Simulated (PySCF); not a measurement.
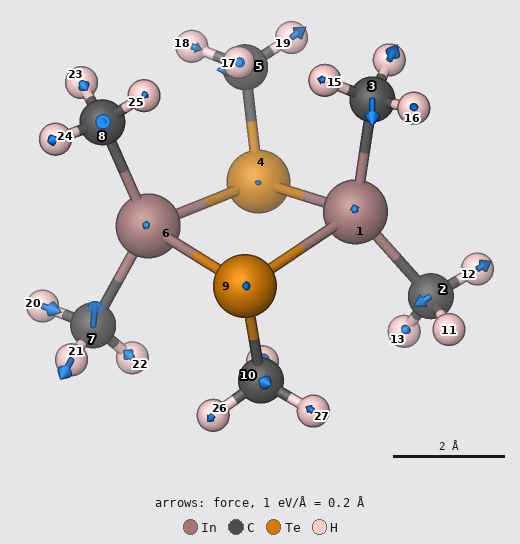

Starting geometry of C$_{6}$H$_{18}$In$_{2}$Te$_{2}$ with the computed forces as blue arrows. A ball-and-stick model, seen face on.

The start comes from GFN2-xTB. Its atoms were then displaced at random by about 0.03 Å.

These are results of PySCF, PBE0-D3(BJ)/def2-SVP geometry optimisation, gas phase, not measurements. 

What follows when this structure is relaxed?

Answer. It isn't relaxed: the largest force vector, on a C atom, is 4.67 eV/Å. The final displacements have little in common with the starting forces (cosine between the two patterns 0.10). The atom that moves furthest after the best rigid fit is an H atom (0.53 Å). Largest moves by element: H 0.53 Å, Te 0.28 Å, C 0.27 Å, In 0.08 Å. Near-neighbour distances that change, for instance: C–H 1.186 → 1.100 Å, C–In 2.248 → 2.167 Å, C–H 1.027 → 1.100 Å, In–Te 2.974 → 2.911 Å. Bond angles that change, for instance: In–Te–C 84.7° → 94.2°, In–Te–C 86.4° → 94.3°, H–C–H 101.4° → 108.6°. Among other motions, torsion angles change about C–In by about 20°. The energy falls by 0.785 eV in 17 geometry steps. The run took 25 min on 2 threads of Intel(R) Xeon(R) Platinum 8259CL CPU @ 2.50GHz, with other jobs on the host.
